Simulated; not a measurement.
# How the conductance of NbN/AlN/NbN changes with thickness, part 2 of 6

How fast does the current through NbN/AlN/NbN fall with each added layer? Both electrodes are NbN rock salt(111); the barrier is AlN wurtzite(0001) (whole bilayers). In the first transport cell, after relaxation, the nearest pair of electrode and barrier is Nb–N at 2.12 Å, along the normal, at the lower face and Nb–N at 2.92 Å, along the normal, at the upper one. All share a net of side 3.125 Å, which strains the lower electrode by +0.0 % and the barrier by -0.2 %, against typed lattice constants near PBE's. The first steps treat the bulk electrodes alone.

PBE DFT, plane waves, PAW files (the session's first sound run).

So far. Step 2 (The strained electrode): Little changed from the start: no atom moved by 0.005 Å and no cell edge by 0.1 %.

## 3. Relaxing the interfaces

System of this step: NbN/AlN/NbN. The cell holds 16 atoms: 8 N, 4 Nb and 4 Al. Its edges and angles: a = 3.125 Å, b = 3.125 Å, c = 36.458 Å, α = 90.0°, β = 90.0°, γ = 120.0°. Vacuum lies along c.

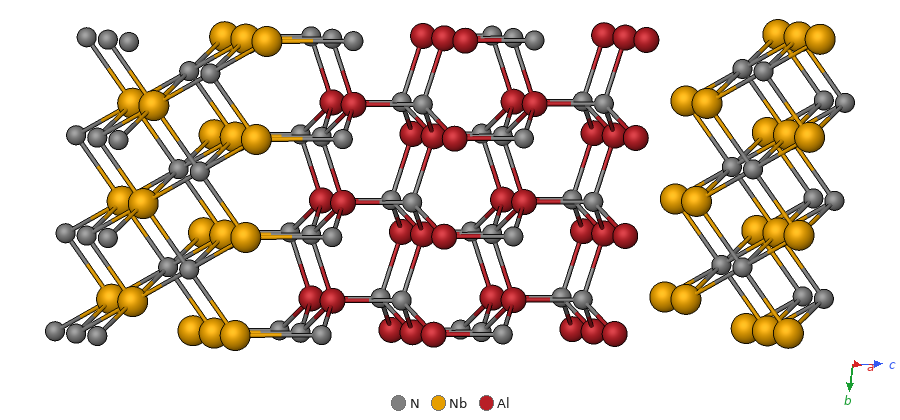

The cell of this step (nitrogen grey, niobium orange, aluminium red). Bonds to atoms that aren't drawn are left out. 2×3×1 cells are drawn. Some periodic images of atoms are drawn too.

Tunnelling depends exponentially on distance, so the interfaces are relaxed first. A short slab in vacuum serves: only the barrier and the layers next to it are taken over, and later cells can add or drop layers in the barrier's middle. The dipole correction removes the field that unlike faces would set up across the vacuum.

input.yaml reads:

```yaml
crystal:
  lattice:
    - [3.125, 0.0, 0.0]
    - [-1.5625, 2.7063293868, 0.0]
    - [0.0, 0.0, 36.4582300953]
  atoms:
    - { symbol: "N", position: [0.0, 0.0, 0.2194291928] }
    - { symbol: Nb, position: [0.33333333, 0.66666667, 0.2544298448] }
    - { symbol: "N", position: [0.66666667, 0.33333333, 0.2894304969] }
    - { symbol: Nb, position: [0.0, 0.0, 0.3244311489] }
    - { symbol: "N", position: [0.0, 0.0, 0.3902599068] }
    - { symbol: Al, position: [0.33333333, 0.66666667, 0.4065257096] }
    - { symbol: "N", position: [0.33333333, 0.66666667, 0.4591828002] }
    - { symbol: Al, position: [0.0, 0.0, 0.4754486031] }
    - { symbol: "N", position: [0.0, 0.0, 0.5281056937] }
    - { symbol: Al, position: [0.33333333, 0.66666667, 0.5443714966] }
    - { symbol: "N", position: [0.33333333, 0.66666667, 0.5970285872] }
    - { symbol: Al, position: [0.0, 0.0, 0.6132943901] }
    - { symbol: Nb, position: [0.33333333, 0.66666667, 0.6755688511] }
    - { symbol: "N", position: [0.66666667, 0.33333333, 0.7105695031] }
    - { symbol: Nb, position: [0.0, 0.0, 0.7455701552] }
    - { symbol: "N", position: [0.33333333, 0.66666667, 0.7805708072] }
kpoints:
  mp_grid: { grid: [8, 8, 1] }
scf:
  occupations: { method: fermi_dirac, width: 0.1 }
  max_iter: 150
hamiltonian:
  xc: pbe
efield:
  axis: 3
  dipole_correction: true
relax:
  f_tol: 0.04
  max_steps: 60
output:
  forces: true
```

Started as:

```console
$ dft run input.yaml --threads 4 --pin off --max-ram 12288MiB --backend cpu --events-out ev --progress --plain --runs-dir out
```

Numbers of over 12 decimals in the logs are rounded to 6 here.

Output:

```text
[...]
Crystal: 16 atoms, lattice volume = 308.337 Å³
Basis set: ecut = 420 eV, 5989 PW (Γ), exchange–correlation on 48×48×500 points (8 copies of the dense FFT grid, shifted against one another)
Bands: 68, of which v1, the nominal top of the filled ones, is band 52 counted from 1 (51 counted from 0)
Symmetry: 6 space group operations
[...]
k-points: 10 of 64 (time reversal used)
[...]
SCF iter   1: F=—  HF=-23444.752850 eV  |F-HF|=—  |Δ(HF+E_count)|=         —  Δρ=1.23e-2  dr2=2.16e1  ethr=1.77e-3  p=0.029 e·Å  D=1.68e-2 V/Å  ΔV_dip=-0.61 eV  dr2_dipole=1.14e1  V_vac-E_F(+/−)=7.13/7.74 eV  ⟨swp⟩=8.8  Hψ=3642  notcnv=0  defer=1
efield: sawtooth ramp at fractional position 0.9500 (placed from the atoms, in the widest stretch of the axis that holds none; the zero of the levels goes with the place), width 0.1000; the density the first Hamiltonian is built on has a dipole p = 0.029 e·Å; the dipole correction subtracts the counter field D = 1.68e-2 V/Å, which shifts the + side's vacuum level by -0.61 eV against the − side's; the planar-averaged density in the ramp window peaks in size at 5.9e-5 e/Å³
[...]
SCF iter   2: F=—  HF=-23444.731854 eV  |F-HF|=—  |Δ(HF+E_count)|=   2.10e-2  Δρ=1.30e-2  dr2=1.22e1  ethr=1.77e-3  p=-0.005 e·Å  D=-3.08e-3 V/Å  ΔV_dip=0.11 eV  dr2_dipole=4.22e0  V_vac-E_F(+/−)=7.78/7.67 eV  ⟨swp⟩=2.9  Hψ=1072  notcnv=0  defer=14
[...]
SCF iter   8: F=-23444.531877 eV  HF=-23444.531879 eV  |F-HF|=1.96e-6  |Δ(HF+E_count)|=   3.88e-6  Δρ=1.92e-5  dr2=2.55e-6  ethr=3.85e-8  p=0.015 e·Å  D=8.51e-3 V/Å  ΔV_dip=-0.31 eV  dr2_dipole=1.19e-7  V_vac-E_F(+/−)=7.29/7.60 eV  ⟨swp⟩=5.0  Hψ=2349  notcnv=0
SCF 1 converged in 8 iterations: F = -23444.531877 eV  dr2 = 2.55e-6
[...]
relax step   1: F+E_penalty+E_count = -23444.53187740 eV  Δ(F+E_penalty+E_count) = +0.000e0 eV  max|allowed force component| = 4.606e0 eV/Å  Δτ_max = 0.0000 Å  (8 SCF iters, dr2 threshold 4.00e-5 eV, accepted)
[...]
SCF iter   1: F=—  HF=-23446.788140 eV  |F-HF|=—  |Δ(HF+E_count)|=         —  Δρ=1.86e-2  dr2=1.76e0  ethr=1.70e-3  p=0.015 e·Å  D=8.51e-3 V/Å  ΔV_dip=-0.31 eV  dr2_dipole=3.69e-1  V_vac-E_F(+/−)=7.19/7.50 eV  ⟨swp⟩=1.4  Hψ=2654  notcnv=0  defer=12
efield: sawtooth ramp at fractional position 0.9500 (handed on by an earlier solve), width 0.1000; the density the first Hamiltonian is built on has a dipole p = 0.015 e·Å; the dipole correction subtracts the counter field D = 8.51e-3 V/Å, which shifts the + side's vacuum level by -0.31 eV against the − side's; the planar-averaged density in the ramp window peaks in size at 4.4e-7 e/Å³
[...]
SCF iter   2: F=—  HF=-23446.716008 eV  |F-HF|=—  |Δ(HF+E_count)|=   7.21e-2  Δρ=1.80e-2  dr2=1.80e0  ethr=1.70e-3  p=0.010 e·Å  D=5.91e-3 V/Å  ΔV_dip=-0.22 eV  dr2_dipole=3.24e-1  V_vac-E_F(+/−)=5.18/5.39 eV  ⟨swp⟩=3.7  Hψ=1531  notcnv=0  defer=12
[...]
SCF iter   7: F=-23446.438038 eV  HF=-23446.438088 eV  |F-HF|=5.00e-5  |Δ(HF+E_count)|=   4.82e-5  Δρ=9.53e-5  dr2=5.60e-5  ethr=9.62e-8  p=0.011 e·Å  D=6.67e-3 V/Å  ΔV_dip=-0.24 eV  dr2_dipole=4.39e-6  V_vac-E_F(+/−)=6.01/6.26 eV  ⟨swp⟩=3.5  Hψ=2598  notcnv=0
SCF 2 converged in 7 iterations: F = -23446.438038 eV  dr2 = 5.60e-5
relax step   2: F+E_penalty+E_count = -23446.43803811 eV  Δ(F+E_penalty+E_count) = -1.906e0 eV  max|allowed force component| = 1.467e0 eV/Å  Δτ_max = 0.1944 Å  (7 SCF iters, dr2 threshold 1.00e-4 eV, accepted)
[...]
SCF iter   7: F=-23446.703278 eV  HF=-23446.703288 eV  |F-HF|=9.27e-6  |Δ(HF+E_count)|=   2.49e-6  Δρ=5.11e-5  dr2=1.27e-5  ethr=9.62e-8  p=0.011 e·Å  D=6.74e-3 V/Å  ΔV_dip=-0.25 eV  dr2_dipole=2.28e-6  V_vac-E_F(+/−)=5.60/5.85 eV  ⟨swp⟩=3.1  Hψ=2640  notcnv=0
SCF 3 converged in 7 iterations: F = -23446.703278 eV  dr2 = 1.27e-5
[...]
relax step   3: F+E_penalty+E_count = -23446.70327826 eV  Δ(F+E_penalty+E_count) = -2.652e-1 eV  max|allowed force component| = 2.223e-1 eV/Å  Δτ_max = 0.1945 Å  (7 SCF iters, dr2 threshold 1.00e-4 eV, accepted)
[...]
relax step   4: F+E_penalty+E_count = -23446.73591472 eV  Δ(F+E_penalty+E_count) = -3.264e-2 eV  max|allowed force component| = 1.909e-1 eV/Å  Δτ_max = 0.1155 Å  (7 SCF iters, dr2 threshold 3.09e-6 eV, accepted)
[...]
relax step   5: F+E_penalty+E_count = -23446.74143217 eV  Δ(F+E_penalty+E_count) = -5.517e-3 eV  max|allowed force component| = 3.753e-2 eV/Å  Δτ_max = 0.0324 Å  (8 SCF iters, dr2 threshold 2.28e-6 eV, accepted)
[...]
SCF iter   3: F=-23446.741432 eV  HF=-23446.741432 eV  |F-HF|=3.19e-9  |Δ(HF+E_count)|=   2.87e-8  Δρ=2.64e-6  dr2=2.46e-8  ethr=9.62e-11  p=0.013 e·Å  D=7.64e-3 V/Å  ΔV_dip=-0.28 eV  dr2_dipole=3.28e-9  V_vac-E_F(+/−)=5.63/5.91 eV  ⟨swp⟩=5.0  Hψ=2354  notcnv=0
SCF 6 converged in 3 iterations: F = -23446.741432 eV  dr2 = 2.46e-8
relax step   6: F+E_penalty+E_count = -23446.74143240 eV  Δ(F+E_penalty+E_count) = -2.284e-7 eV  max|allowed force component| = 3.735e-2 eV/Å  Δτ_max = 0.0000 Å  (3 SCF iters, accepted)
SCF converged after 3 iterations
Free energy (F): -23446.741432 eV
[...]
Internal energy: -23446.576628 eV  (E = F + TS)
E sigma→0 (E₀):  -23446.659030 eV
Entropy (-TS):   -0.164804 eV (-10.300 meV/atom)
Fermi energy:    5.476378 eV
Dipole field:    D = 0.007575 V/Å  (p = 0.012908 e·Å, saw-weighted, corrected)
Work function:   Φ+ = 5.6308 eV   Φ− = 5.9070 eV
Levels:          The Fermi level and band energies are counted from a zero that moves with the ramp; work functions are not
[...]
--- Forces (eV/Å), atoms counted from 1 ---
  atom   1  N      0.00000000     0.00000000     0.00684372
  atom   2  Nb     0.00000000     0.00000000    -0.00457142
  atom   3  N      0.00000000    -0.00000000    -0.01067778
  atom   4  Nb     0.00000000     0.00000000     0.01032379
  atom   5  N      0.00000000    -0.00000000     0.03735661
  atom   6  Al     0.00000000     0.00000000    -0.03065150
  atom   7  N     -0.00000000    -0.00000000     0.00796734
  atom   8  Al     0.00000000    -0.00000000    -0.01733535
  atom   9  N     -0.00000000     0.00000000     0.00384432
  atom  10  Al     0.00000000     0.00000000    -0.01872421
  atom  11  N      0.00000000    -0.00000000     0.01812213
  atom  12  Al     0.00000000    -0.00000000     0.01352051
  atom  13  Nb     0.00000000    -0.00000000    -0.01234796
  atom  14  N      0.00000000     0.00000000    -0.01130299
  atom  15  Nb     0.00000000    -0.00000000     0.00596072
  atom  16  N     -0.00000000    -0.00000000     0.00173297
  max |Σ_I F_I| component: 6.09e-5 eV/Å
--- Relaxed structure (6 steps of the walk, 6 accepted, 0 SCFs on fresh bases) ---
  F+E_penalty+E_count = -23446.74143240 eV   max|allowed force component| = 3.735e-2 eV/Å
  atoms:
    - { symbol: N, position: [2.2794091390532624e-17, -3.7386006179089195e-18, 0.233678] }
    - { symbol: Nb, position: [0.333333, 0.666667, 0.258637] }
    - { symbol: N, position: [0.666667, 0.333333, 0.295676] }
    - { symbol: Nb, position: [1.4309962371127836e-17, -7.539647166958605e-18, 0.331055] }
    - { symbol: N, position: [5.779610603526776e-18, -1.1361402361184029e-17, 0.389218] }
    - { symbol: Al, position: [0.333333, 0.666667, 0.403921] }
    - { symbol: N, position: [0.333333, 0.666667, 0.457019] }
    - { symbol: Al, position: [3.832881084812253e-18, -1.2233573152329576e-17, 0.472657] }
    - { symbol: N, position: [4.2197000218059034e-18, -1.2060271121891028e-17, 0.525662] }
    - { symbol: Al, position: [0.333333, 0.666667, 0.541342] }
    - { symbol: N, position: [0.333333, 0.666667, 0.594288] }
    - { symbol: Al, position: [4.26099716207652e-18, -1.2041769240065337e-17, 0.610888] }
    - { symbol: Nb, position: [0.333333, 0.666667, 0.674476] }
    - { symbol: N, position: [0.666667, 0.333333, 0.708821] }
    - { symbol: Nb, position: [7.488464700283551e-18, -1.059580415394061e-17, 0.746064] }
    - { symbol: N, position: [0.333333, 0.666667, 0.770815] }
```

Run time: 25 s. Hardware: 4 threads of Arm Neoverse V1, shared host; peak memory 0.8 GiB; 97 s of CPU time.

Step by step:

| step | energy less that of the first step (eV) | largest force component (eV/Å) |
| --- | --- | --- |
| 1 | 0.0000 | 4.6058 |
| 2 | -1.9062 | 1.4669 |
| 3 | -2.1714 | 0.2223 |
| 4 | -2.2040 | 0.1909 |
| 5 | -2.2096 | 0.0375 |
| 6 | -2.2096 | 0.0374 |

Forces are held to the 6 operations that the run works with; a distortion that breaks them can't arise in this run.

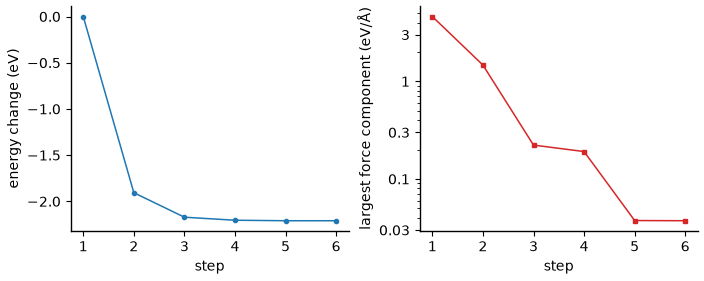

Energy and largest force along the relaxation.

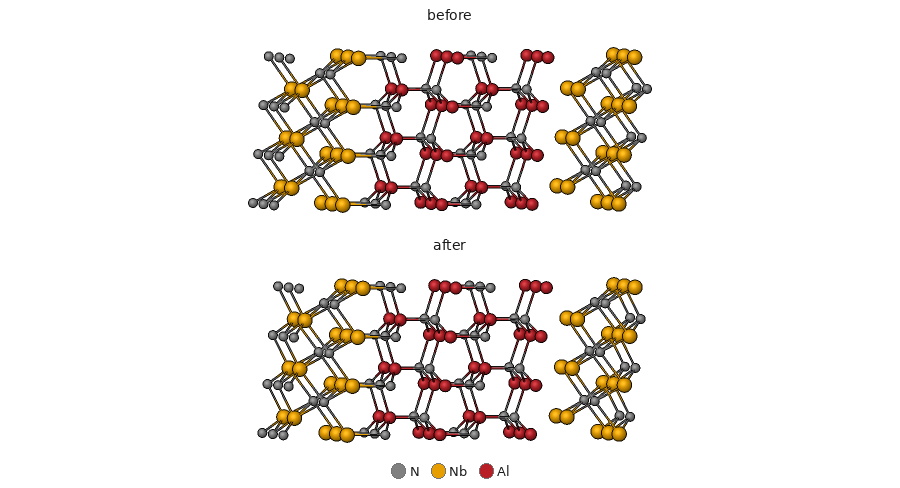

Before and after, at one scale. Bonds to atoms that aren't drawn are left out.

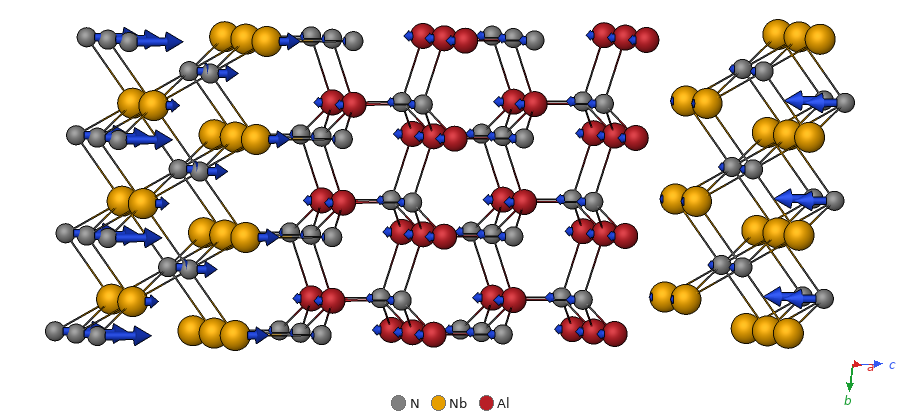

Displacements in the relaxation, exaggerated; the longest in the cell stands for 0.52 Å. Bonds to atoms that aren't drawn are left out. 2×3×1 cells are drawn. Some periodic images of atoms are drawn too.

The atoms that moved most (Å):

| atom | dx | dy | dz | length |
| --- | --- | --- | --- | --- |
| N1 | 0.000 | 0.000 | 0.519 | 0.519 |
| N16 | 0.000 | 0.000 | -0.356 | 0.356 |
| Nb4 | 0.000 | 0.000 | 0.242 | 0.242 |
| N3 | 0.000 | 0.000 | 0.228 | 0.228 |
| Nb2 | 0.000 | 0.000 | 0.153 | 0.153 |
| Al10 | 0.000 | 0.000 | -0.110 | 0.110 |
| Al8 | 0.000 | 0.000 | -0.102 | 0.102 |
| N11 | 0.000 | 0.000 | -0.100 | 0.100 |

This step gave:

* free energy: -23446.7414 eV
* Fermi energy: 5.476 eV
* work function, upper face: 5.631 eV
* work function, lower face: 5.907 eV
* dipole moment: 0.01291 e·Å
* dipole field: 0.007575 V/Å

The largest force component on a free atom ends at 0.037 eV/Å. The work functions of the outer faces are 5.91 and 5.63 eV.

(Part 2 of 6 ends here.)

[Logs are printed without paths, hosts, clocks, repeated set-up lines and the standing remarks that a program may print on its own settings, such as how far it seeks lower states.]

[Hosts, paths, dates, database ids (printed as entryN), source tags and the programs' standing remarks are cut or masked in the printed files.]
